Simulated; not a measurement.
# 2H-MoSSe bilayer: electron bands

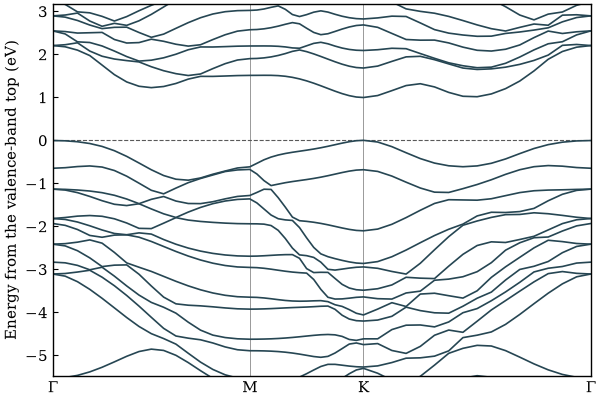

2H-MoSSe bilayer; a = 3.215 Å in the plane. These bands were calculated with the PBE functional (a plane-wave cutoff of 420 eV and 18 × 18 × 1 k-points). Zero is the top of the valence band.

Both band edges lie at K on this path. The gap is 1.00 eV and direct on this path, to within 0.01 eV. PBE as a rule gives too small a gap, so the measured one is probably larger. Spin–orbit coupling isn't included.

```
point  highest filled (eV)  lowest empty (eV)  difference (eV)
    Γ                 0.00               2.20             2.21
    M                −0.62               1.51             2.13
    K                 0.00               1.00             1.00
```

Measured cost: 34 s on 4 threads of Arm Neoverse V1, shared host (SCF, bands and DOS, PBE-D3(BJ), MoSeS, 6 atoms, k-mesh 18×18×1, cutoff 420 eV).
